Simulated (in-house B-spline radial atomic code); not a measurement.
Many-body perturbation calculation for No⁴⁰⁺

System: No⁴⁰⁺, core [Kr] 4d10 4f14.
Method: configuration interaction of two valence electrons with many-body perturbation theory for the core (screened one- and two-electron correlation potentials), Breit and QED, no-pair Dirac, B-spline basis (in-house B-spline radial atomic code).

## Input
```
basis_form = 3
Z = 102
core_configuration = [Kr] 4d10 4f14
rms_radius = 5.8989240695087215
mass_number = 259
speed_of_light = 137.035999084
box_radius = 2.143
lmax = 6
intervals = 55
virtual_cutoff = 20808.0
```

Launched within a batch (the task file carries these settings):
```bash
python <driver script> task.json out
```

The program writes its results to a structured record and prints no log; tables and figures of this report are taken from that record.

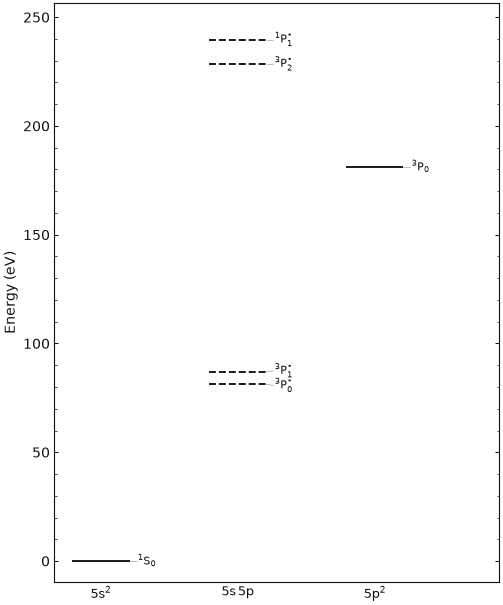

**Figure 1.** Levels of No⁴⁰⁺, two electrons outside the core [Kr] 4d¹⁰ 4f¹⁴. CI+MBPT: configuration interaction in the frozen-core Dirac–Hartree–Fock potential with screened core-valence correlation, Breit and QED terms; computed with a B-spline radial code. The lowest level is 5s² ¹S₀. The first excited level, 5s 5p ³P°₀, lies at 81.2 eV. It is also the lowest level of opposite parity. The ionisation energy is 1695 eV, against 1695 eV from CI without core-valence correlation and a tabulated theoretical value of 1680 eV.

| Level | E (eV) |
| --- | --- |
| 5s² ¹S₀ | 0 |
| 5s 5p ³P°₀ | 81.22 |
| 5s 5p ³P°₁ | 87.00 |
| 5p² ³P₀ | 181.3 |
| 5s 5p ³P°₂ | 228.6 |
| 5s 5p ¹P°₁ | 239.7 |

## Key numbers

- outcome: converged
- hardware: 1 CPU thread, shared host
- wall time: 3.3 min
